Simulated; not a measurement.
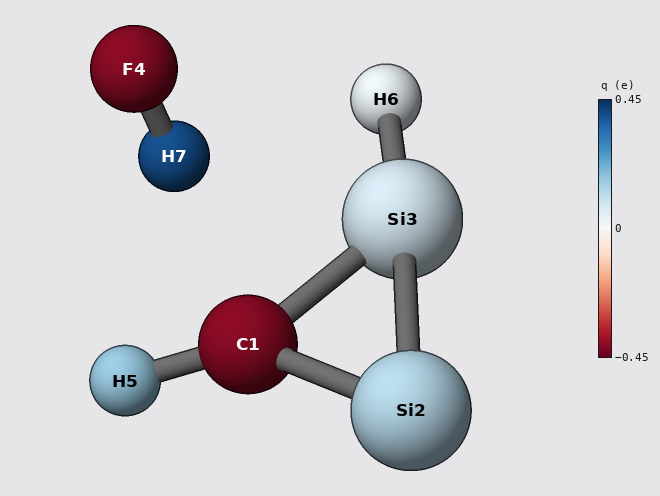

Atoms are coloured by their Mulliken charges. Computed geometry: PBE0-D4/def2-TZVP optimisation. No frequency run is at hand to confirm it as a minimum. Properties computed with RKS PBE0-D4/def2-TZVP.

Which atom carries the highest charge (most positive or least negative)?

Answer. H7 (0.40 e).

And the lowest?

Answer. C1, F4 (−0.41 e).

List the Mulliken charges.

```tsv
atom	value (e)
C1	−0.41
Si2	0.13
Si3	0.08
F4	−0.41
H5	0.17
H6	0.03
H7	0.40
```

Mulliken values depend strongly on the basis set and can even reverse the polarity of a bond.

Timing: the PBE0-D4/def2-TZVP run behind this (7 atoms in its input) took 84 s of wall time on 2 threads of Intel Xeon Platinum 8488C. The host was shared, so the time is rough. The program was a development build.
